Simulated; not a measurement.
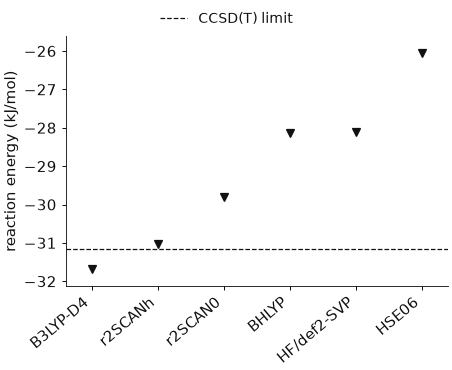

Electronic reaction energy of BN₂H₅S (NB(N)S) + CH₄O (CO) → CH₆BNOS (COB(N)S) + NH₃ (N) (SMILES in brackets) at several levels (functionals in def2-TZVPP unless a basis is named), isolated molecules at PBE0-D4 triple-zeta geometries, minima by their frequencies, no zero-point or thermal terms. The line is frozen-core CCSD(T) at the basis limit (MP2 extrapolated from triple and quadruple zeta, plus CCSD(T) less MP2 in a smaller set). No dispersion term is added to r2SCANh, r2SCAN0, BHLYP and HSE06. The distance of HF/def2-SVP to the limit includes basis error.

> What range do the values span, the line included?

From −31.7 kJ/mol (B3LYP-D4) to −26.1 kJ/mol (HSE06).

> Which level comes closest to the line (CCSD(T) limit), and which misses most?

Closest r2SCANh (−31.0 kJ/mol), against −31.2 kJ/mol; farthest HSE06 (−26.1 kJ/mol).

Caveats: one conformer of each flexible molecule.
